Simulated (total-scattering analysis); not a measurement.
# Liquid PbSiO₃: partial g(r) and coordination numbers

The sample is liquid PbSiO₃ at 1300 K, 70 atoms in a periodic box. The method: ab initio molecular dynamics, DFT, PBE, plane waves, PAW, Langevin thermostat, no spin, fixed volume, run in the unnamed code. The density is 5.60 g/cm³, the mean pressure 2.3 GPa. All curves are averages over 0.6 ps. Such a short run of a small cell gives bond lengths well, but not slow rearrangements or the number of rare bonds. How it was made: a classical melt of BaSiO3 with the elements renamed and the cell rescaled, rescaled to the set density and run at 1690 K first.

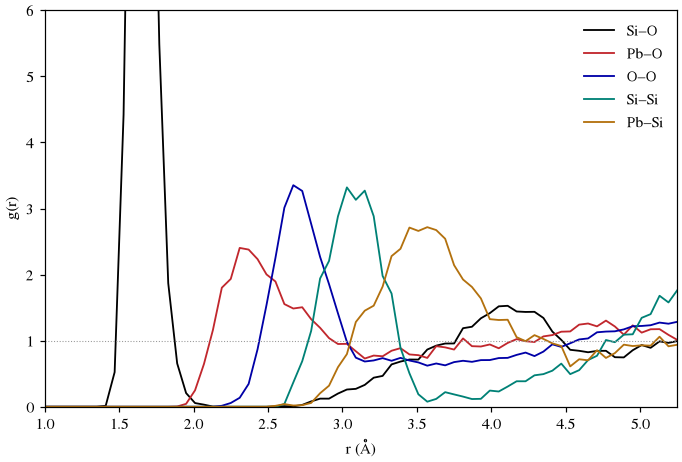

The first peak of Si–O runs out of the frame, up to g = 16. The Si–O curve has its first peak at 1.64 Å and its first minimum at 2.10 Å. Counting up to there gives 4.00 O atoms around each Si. The count from the other side follows from the composition: 4.00 × 0.200/0.600 = 1.33 Si around each O. Between this shell and the next g(r) falls nearly to zero, so the count doesn't depend on the exact end. Pb–Pb is not drawn, to keep the plot readable. O–O, Si–Si, Pb–Si and Pb–Pb pairs mostly aren't bonded: their first peaks are distances between second neighbours. Where g is still large at the end of a shell, the count depends much on where that end is set.

| pair a–b | first peak (Å) | end of the first shell (Å) | g there | b around a | a around b |
| --- | --- | --- | --- | --- | --- |
| Si–O | 1.64 | 2.10 | 0.03 | 4.00 | 1.33 |
| Pb–O | 2.38 | 3.20 | 0.79 | 5.08 | 1.69 |
| O–O | 2.66 | 3.64 | 0.64 | 6.69 | 6.69 |
| Si–Si | 3.13 | 3.62 | 0.13 | 2.15 | 2.15 |
| Pb–Si | 3.65 | 4.60 | 0.72 | 5.49 | 5.49 |
| Pb–Pb | 3.72 | 4.52 | 0.70 | 4.03 | 4.03 |

Values given without a source come from calculations.

Cost of the run (unnamed code, dynamics of 527 steps, PBE, SiPbO3, 70 atoms, k-mesh 1×1×1, cutoff 420 eV): 83 min of wall time on 4 threads of Arm Neoverse V1, shared host.
